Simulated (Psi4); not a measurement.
Energy and gradient calculation of SiSbNH$_{6}$O

- system: SiSbNH$_{6}$O
- method: PBE/def2-SVP, RKS, core potentials def2 (Psi4 1.11)

The geometry comes from this level: PBE0-D4/def2-TZVP.

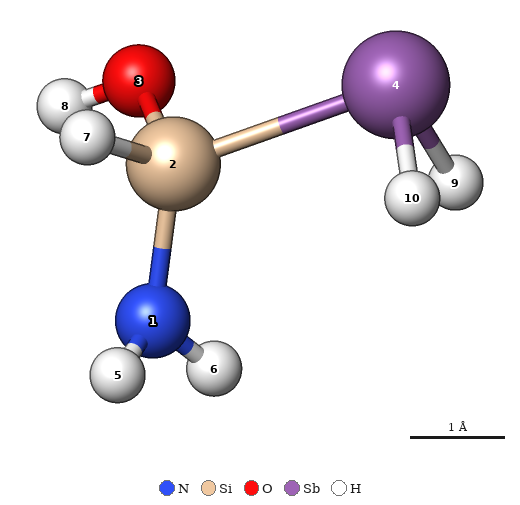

**Figure 1.** The structure as given in the input (ball-and-stick view, seen at a tilt; atoms are numbered from 1 in the order of the input). Sticks mark near contacts. Bond lengths as drawn: H–N 1.01 Å, H–O 0.96 Å, H–Sb 1.71 Å, H–Si 1.49 Å, N–Si 1.71 Å, O–Si 1.65 Å and Sb–Si 2.58 Å.

**Input file (h6nosbsi.py)**
```python
import psi4

psi4.set_memory('1600 MB')
psi4.set_num_threads(1)
psi4.core.set_output_file('run.log', False)

m = psi4.geometry("""
N     -1.201600    -0.243800    -0.809800
Si     0.337100    -0.566600    -0.125200
O      0.200300    -1.620600     1.136300
Sb     1.615900     1.379000     0.976900
H     -1.276600    -0.141200    -1.809300
H     -1.865900     0.345400    -0.333300
H      1.126500    -1.130900    -1.257000
H     -0.390900    -2.363600     0.991700
H      0.154000     1.953800     1.654600
H      1.384300     2.337400    -0.421900
symmetry c1
""")

psi4.set_options({
    'basis': 'def2-SVP',
    'scf_type': 'df',
    'guess': 'core',
})

e_tot, wfn = psi4.gradient('PBE', return_wfn=True)
print('gradient / Eh bohr^-1')
print(e_tot.np.round(6))
print(f'energy = {wfn.energy():.10f} Eh')
```

Command:
```bash
python h6nosbsi.py
```

**Output**
```
gradient() will perform analytic gradient computation.

   => Loading Basis Set <=

    Name: DEF2-SVP
    Role: ORBITAL
    Keyword: BASIS

    !!!  WARNING: ECP capability is in beta. Please check occupations closely.  !!!

         ---------------------------------------------------------
                                   SCF
                              RKS Reference
                        1 Threads,   1525 MiB Core
         ---------------------------------------------------------

  ==> Geometry <==

    Molecular point group: c1
    Full point group: C1

    Geometry (in Angstrom), charge = 0, multiplicity = 1:

       Center              X                  Y                   Z               Mass
    ------------   -----------------  -----------------  -----------------  -----------------
         N           -2.230671707738    -0.906488145466    -1.460110766132    14.003074004430
         SI          -0.691971707738    -1.229288145466    -0.775510766132    27.976926534650
         O           -0.828771707738    -2.283288145466     0.485989233868    15.994914619570
         SB           0.586828292262     0.716311854534     0.326589233868   120.903812000000
         H           -2.305671707738    -0.803888145466    -2.459610766132     1.007825032230
         H           -2.894971707738    -0.317288145466    -0.983610766132     1.007825032230
         H            0.097428292262    -1.793588145466    -1.907310766132     1.007825032230
         H           -1.419971707738    -3.026288145466     0.341389233868     1.007825032230
         H           -0.875071707738     1.291111854534     1.004289233868     1.007825032230
         H            0.355228292262     1.674711854534    -1.072210766132     1.007825032230

  Running in c1 symmetry.

  Rotational constants: A =      0.20285  B =      0.04467  C =      0.03911 [cm^-1]
  Rotational constants: A =   6081.28205  B =   1339.20752  C =   1172.43355 [MHz]
  Nuclear repulsion =  266.480582976384653

  Charge       = 0
  Multiplicity = 1
  Electrons    = 58
  Nalpha       = 29
  Nbeta        = 29

  ==> Algorithm <==

  SCF Algorithm Type is DF.
  DIIS enabled.
  MOM disabled.
  Fractional occupation disabled.
  Guess Type is CORE.
  Energy threshold   = 1.00e-08
  Density threshold  = 1.00e-08
  Integral threshold = 1.00e-12

  ==> Primary Basis <==

  Basis Set: DEF2-SVP
    Blend: DEF2-SVP
    Number of shells: 48
    Number of basis functions: 102
    Number of Cartesian functions: 107
    Spherical Harmonics?: true
    Max angular momentum: 2

  Core potential: DEF2-SVP
    Number of shells: 4
    Number of ECP primitives: 18
    Number of ECP core electrons: 28
    Max angular momentum: 3

  ==> DFT Potential <==

   => LibXC <=

    Version 7.1.2

   => Composite Functional: PBE <=

    PBE GGA Exchange-Correlation Functional

    Deriv               =              1
    GGA                 =           TRUE
    Meta                =          FALSE

    Exchange Hybrid     =          FALSE
    MP2 Hybrid          =          FALSE

   => Exchange Functionals <=

    1.0000     XC_GGA_X_PBE

   => Correlation Functionals <=

    1.0000     XC_GGA_C_PBE

   => LibXC Density Thresholds  <==

    XC_GGA_C_PBE:  1.00E-12
    XC_GGA_X_PBE:  1.00E-15

   => Molecular Quadrature <=

    Radial Scheme          =       TREUTLER
    Pruning Scheme         =           NONE
    Nuclear Scheme         =       TREUTLER

    Blocking Scheme        =         OCTREE
    BS radius alpha        =              1
    Pruning alpha          =              1
    Radial Points          =             75
    Spherical Points       =            302
    Total Points           =         214498
    Total Blocks           =           1638
    Max Points             =            256
    Max Functions          =            100
    Weights Tolerance      =       1.00E-15

   => Loading Basis Set <=

    Name: (DEF2-SVP AUX)
    Role: JKFIT
    Keyword: DF_BASIS_SCF

  ==> Integral Setup <==

  DFHelper Memory: AOs need 0.051 GiB; user supplied 0.659 GiB.
  SCF_SUBTYPE=INCORE selected. In-core MEM_DF algorithm will be used.
  Using in-core AOs.

  ==> MemDFJK: Density-Fitted J/K Matrices <==

    J tasked:                   Yes
    K tasked:                    No
    wK tasked:                   No
    Memory [MiB]:               674
    Algorithm:                 Core
    Schwarz Cutoff:           1E-12
    Mask sparsity (%):       2.4606
    Fitting Condition:        1E-10

   => Auxiliary Basis Set <=

  Basis Set: (DEF2-SVP AUX)
    Blend: DEF2-UNIVERSAL-JKFIT
    Number of shells: 170
    Number of basis functions: 608
    Number of Cartesian functions: 770
    Spherical Harmonics?: true
    Max angular momentum: 5

  Cached 100.0% of DFT collocation blocks in 0.458 [GiB].

  Minimum eigenvalue in the overlap matrix is 7.0344302726E-03.
  Reciprocal condition number of the overlap matrix is 1.4452521260E-03.
    Using symmetric orthogonalization.

  ==> Pre-Iterations <==

  SCF Guess: Core (One-Electron) Hamiltonian.

   -------------------------------------------------------
    Irrep   Nso     Nmo     Nalpha   Nbeta   Ndocc  Nsocc
   -------------------------------------------------------
     A        102     102      29      29      29       0
   -------------------------------------------------------
    Total     102     102      29      29      29       0
   -------------------------------------------------------

  ==> Iterations <==

                           Total Energy        Delta E     RMS |[F,P]|

   @DF-RKS iter   1:  -627.82815090449981   -6.27828e+02   1.12105e-01 ADIIS
   @DF-RKS iter   2:  -518.45545431174730    1.09373e+02   1.00559e-01 ADIIS
   @DF-RKS iter   3:  -637.64738556878615   -1.19192e+02   3.50734e-02 DIIS/ADIIS
   @DF-RKS iter   4:  -545.66783380426500    9.19796e+01   8.44907e-02 DIIS/ADIIS
   @DF-RKS iter   5:  -653.65049895222216   -1.07983e+02   3.14220e-02 DIIS/ADIIS
   @DF-RKS iter   6:  -658.61969306432309   -4.96919e+00   2.32213e-02 DIIS/ADIIS
   @DF-RKS iter   7:  -662.29690397073819   -3.67721e+00   1.07047e-02 DIIS/ADIIS
   @DF-RKS iter   8:  -662.75162167162807   -4.54718e-01   4.95888e-03 DIIS/ADIIS
   @DF-RKS iter   9:  -662.84560483658015   -9.39832e-02   1.83510e-03 DIIS/ADIIS
   @DF-RKS iter  10:  -662.86607842225783   -2.04736e-02   1.75791e-03 DIIS/ADIIS
   @DF-RKS iter  11:  -662.87981002095057   -1.37316e-02   3.68295e-04 DIIS/ADIIS
   @DF-RKS iter  12:  -662.88048571176182   -6.75691e-04   8.15779e-05 DIIS
   @DF-RKS iter  13:  -662.88052595966474   -4.02479e-05   3.26162e-05 DIIS
   @DF-RKS iter  14:  -662.88053575847584   -9.79881e-06   5.66061e-06 DIIS
   @DF-RKS iter  15:  -662.88053604226957   -2.83794e-07   1.21187e-06 DIIS
   @DF-RKS iter  16:  -662.88053605251059   -1.02410e-08   3.86393e-07 DIIS
   @DF-RKS iter  17:  -662.88053605371636   -1.20576e-09   1.16411e-07 DIIS
   @DF-RKS iter  18:  -662.88053605382959   -1.13232e-10   1.49158e-08 DIIS
   @DF-RKS iter  19:  -662.88053605383197   -2.38742e-12   3.09566e-09 DIIS
  Energy and wave function converged.

  ==> Post-Iterations <==

   Electrons on quadrature grid:
      Ntotal   =   57.9998990371 ; deviation = -1.010e-04

    Orbital Energies [Eh]
    ---------------------

    Doubly Occupied:

       1A    -65.426095     2A    -18.749409     3A    -13.978622
       4A     -5.475443     5A     -5.074542     6A     -3.745567
       7A     -3.743754     8A     -3.740026     9A     -3.489891
      10A     -3.489056    11A     -3.488384    12A     -1.186466
      13A     -1.185254    14A     -1.182412    15A     -1.181134
      16A     -1.179396    17A     -0.896179    18A     -0.764619
      19A     -0.527712    20A     -0.480516    21A     -0.448273
      22A     -0.424047    23A     -0.341498    24A     -0.310099
      25A     -0.293620    26A     -0.271948    27A     -0.247983
      28A     -0.244525    29A     -0.197099

    Virtual:

      30A     -0.021589    31A     -0.013186    32A      0.016586
      33A      0.024521    34A      0.034567    35A      0.069505
      36A      0.089320    37A      0.102495    38A      0.132613
      39A      0.219965    40A      0.242787    41A      0.246751
      42A      0.264867    43A      0.297297    44A      0.298989
      45A      0.326256    46A      0.348942    47A      0.382033
      48A      0.409049    49A      0.421618    50A      0.451409
      51A      0.473855    52A      0.486417    53A      0.521636
      54A      0.535091    55A      0.549850    56A      0.591140
      57A      0.617205    58A      0.662567    59A      0.701156
      60A      0.720119    61A      0.771019    62A      0.811779
      63A      0.834117    64A      0.893390    65A      0.907297
      66A      0.960507    67A      0.999478    68A      1.029355
      69A      1.126192    70A      1.226872    71A      1.261677
      72A      1.350436    73A      1.403590    74A      1.429665
      75A      1.504362    76A      1.522424    77A      1.547888
      78A      1.559106    79A      1.604975    80A      1.645901
      81A      1.679585    82A      1.813252    83A      1.825620
      84A      1.832011    85A      2.031919    86A      2.060183
      87A      2.084192    88A      2.154751    89A      2.510316
      90A      2.524114    91A      2.623734    92A      2.688820
      93A      2.816030    94A      2.874536    95A      3.013696
      96A      3.052057    97A      3.229654    98A      3.598316
      99A     18.254037   100A     18.327458   101A     18.394204
     102A     54.460823

    Final Occupation by Irrep:
              A
    DOCC [    29 ]
    NA   [    29 ]
    NB   [    29 ]

  @DF-RKS Final Energy:  -662.88053605383197

   => Energetics <=

    Nuclear Repulsion Energy =            266.4805829763846532
    One-Electron Energy =               -1534.3861613958856651
    Two-Electron Energy =                 662.8143499245986732
    DFT Exchange-Correlation Energy =     -57.7893075589295435
    Empirical Dispersion Energy =           0.0000000000000000
    VV10 Nonlocal Energy =                  0.0000000000000000
    Total Energy =                       -662.8805360538319746

Computation Completed

Properties will be evaluated at   0.000000,   0.000000,   0.000000 [a0]

Properties computed using the SCF density matrix

 Multipole Moments:

 ------------------------------------------------------------------------------------
     Multipole            Electronic (a.u.)      Nuclear  (a.u.)        Total (a.u.)
 ------------------------------------------------------------------------------------

 L = 1.  Multiply by 2.5417464519 to convert [e a0] to [Debye]
 Dipole X            :         47.3301590          -48.1473097           -0.8171507
 Dipole Y            :         53.3283768          -53.5204689           -0.1920921
 Dipole Z            :         27.3369877          -27.8839000           -0.5469123
 Magnitude           :                                                    1.0018721

 ------------------------------------------------------------------------------------

	total time  =         10 seconds =       0.17 minutes

         ------------------------------------------------------------
                                   SCF GRAD
         ------------------------------------------------------------

  ==> Geometry <==

    Molecular point group: c1
    Full point group: C1

    Geometry (in Angstrom), charge = 0, multiplicity = 1:

       Center              X                  Y                   Z               Mass
    ------------   -----------------  -----------------  -----------------  -----------------
         N           -2.230671707738    -0.906488145466    -1.460110766132    14.003074004430
         SI          -0.691971707738    -1.229288145466    -0.775510766132    27.976926534650
         O           -0.828771707738    -2.283288145466     0.485989233868    15.994914619570
         SB           0.586828292262     0.716311854534     0.326589233868   120.903812000000
         H           -2.305671707738    -0.803888145466    -2.459610766132     1.007825032230
         H           -2.894971707738    -0.317288145466    -0.983610766132     1.007825032230
         H            0.097428292262    -1.793588145466    -1.907310766132     1.007825032230
         H           -1.419971707738    -3.026288145466     0.341389233868     1.007825032230
         H           -0.875071707738     1.291111854534     1.004289233868     1.007825032230
         H            0.355228292262     1.674711854534    -1.072210766132     1.007825032230

  Nuclear repulsion =  266.480582976384653

  ==> Basis Set <==

  Basis Set: DEF2-SVP
    Blend: DEF2-SVP
    Number of shells: 48
    Number of basis functions: 102
    Number of Cartesian functions: 107
    Spherical Harmonics?: true
    Max angular momentum: 2

  Core potential: DEF2-SVP
    Number of shells: 4
    Number of ECP primitives: 18
    Number of ECP core electrons: 28
    Max angular momentum: 3

  ==> DFJKGrad: Density-Fitted SCF Gradients <==

    Gradient:                    1
    J tasked:                  Yes
    K tasked:                   No
    wK tasked:                  No
    Integrals threads:           1
    Memory [MiB]:             1144
    Schwarz Cutoff:          1E-12
    Fitting Condition:       1E-10

   => Auxiliary Basis Set <=

  Basis Set: (DEF2-SVP AUX)
    Blend: DEF2-UNIVERSAL-JKFIT
    Number of shells: 170
    Number of basis functions: 608
    Number of Cartesian functions: 770
    Spherical Harmonics?: true
    Max angular momentum: 5

  ==> DFT Potential <==

   => LibXC <=

    Version 7.1.2

   => Composite Functional: PBE <=

    PBE GGA Exchange-Correlation Functional

    Deriv               =              1
    GGA                 =           TRUE
    Meta                =          FALSE

    Exchange Hybrid     =          FALSE
    MP2 Hybrid          =          FALSE

   => Exchange Functionals <=

    1.0000     XC_GGA_X_PBE

   => Correlation Functionals <=

    1.0000     XC_GGA_C_PBE

   => LibXC Density Thresholds  <==

    XC_GGA_C_PBE:  1.00E-12
    XC_GGA_X_PBE:  1.00E-15

   => Molecular Quadrature <=

    Radial Scheme          =       TREUTLER
    Pruning Scheme         =           NONE
    Nuclear Scheme         =       TREUTLER

    Blocking Scheme        =         OCTREE
    BS radius alpha        =              1
    Pruning alpha          =              1
    Radial Points          =             75
    Spherical Points       =            302
    Total Points           =         214498
    Total Blocks           =           1638
    Max Points             =            256
    Max Functions          =            100
    Weights Tolerance      =       1.00E-15

  -Total Gradient:
     Atom            X                  Y                   Z
    ------   -----------------  -----------------  -----------------
       1        0.002994695220     0.006439598162    -0.000046486133
       2       -0.007520668897    -0.007641467135     0.007011330438
       3       -0.007283872851     0.002768048421    -0.020222248249
       4       -0.010974843582     0.002242610069    -0.005703413986
       5        0.001639402401    -0.001470113659     0.013235580048
       6        0.009024912715    -0.007891987485    -0.006018034634
       7       -0.003764992406     0.001585417771     0.005847012894
       8        0.008490238403     0.010356461407     0.002647726065
       9        0.006095720095    -0.002384349090    -0.002313999518
      10        0.001380028950    -0.003882703591     0.005454640655

	total time  =          2 seconds =       0.03 minutes
```

**Standard output**
```
gradient / Eh bohr^-1
[[ 2.9950e-03  6.4400e-03 -4.6000e-05]
 [-7.5210e-03 -7.6410e-03  7.0110e-03]
 [-7.2840e-03  2.7680e-03 -2.0222e-02]
 [-1.0975e-02  2.2430e-03 -5.7030e-03]
 [ 1.6390e-03 -1.4700e-03  1.3236e-02]
 [ 9.0250e-03 -7.8920e-03 -6.0180e-03]
 [-3.7650e-03  1.5850e-03  5.8470e-03]
 [ 8.4900e-03  1.0356e-02  2.6480e-03]
 [ 6.0960e-03 -2.3840e-03 -2.3140e-03]
 [ 1.3800e-03 -3.8830e-03  5.4550e-03]]
energy = -662.8805360538 Eh
```

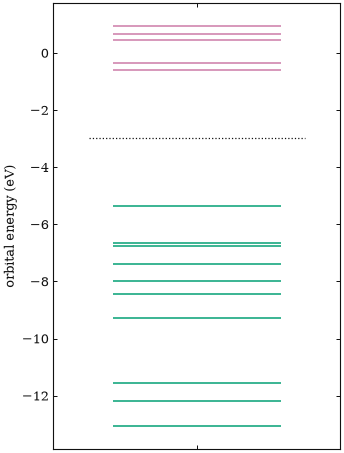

**Figure 2.** Orbital energies near the frontier; the dotted line parts filled from empty levels, and levels within 0.02 eV of each other stand side by side. Highest filled −5.36 eV, lowest empty −0.59 eV, 4.77 eV apart.

**Key numbers**

| quantity | value |
| --- | --- |
| outcome | converged |
| total energy | −662.880536 hartree |
| basis functions | 102 |
| largest force | 1.114 eV/Å |
| HOMO | −5.36 eV |
| LUMO | −0.59 eV |
| dipole moment | 2.55 D |
| hardware | 1 thread of Intel Xeon (Sapphire Rapids), 16 GiB of memory available, shared host |
| wall time | 13 s |
| peak memory | 0.74 GiB |
